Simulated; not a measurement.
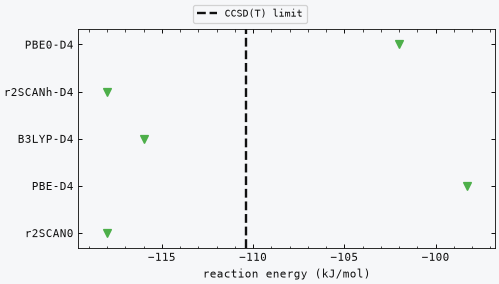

Electronic reaction energy of CH₅AlBrGa ([CH3][Al]([GaH2])[Br]) + H₂O (O) → CH₄AlBrO ([CH3][Al]([OH])[Br]) + GaH₃ ([GaH3]) (SMILES in brackets) at several levels (functionals in def2-TZVPP unless a basis is named), isolated molecules at PBE0-D4 triple-zeta geometries, minima by their frequencies, no zero-point or thermal terms. The line is frozen-core CCSD(T) at the basis limit (MP2 extrapolated from triple and quadruple zeta, plus CCSD(T) less MP2 in a smaller set). No dispersion term is added to r2SCAN0. The limit lies 5.1 kJ/mol from CCSD(T)/def2-TZVPP, so the line itself is uncertain by a part of that.

What range do the values span, the line included?

From −118.0 kJ/mol (r2SCANh-D4) to −98.3 kJ/mol (PBE-D4).

Give the values.

```csv
level,kJ/mol,less CCSD(T) limit
PBE0-D4,−102.0,8.4
r2SCANh-D4,−118.0,−7.6
B3LYP-D4,−116.0,−5.6
PBE-D4,−98.3,12.1
r2SCAN0,−118.0,−7.6
CCSD(T) limit,−110.4,0.0
```

Caveats: no scalar relativity up to krypton; outer-core shells are correlated without core-valence functions, which makes the correlated values less sure.
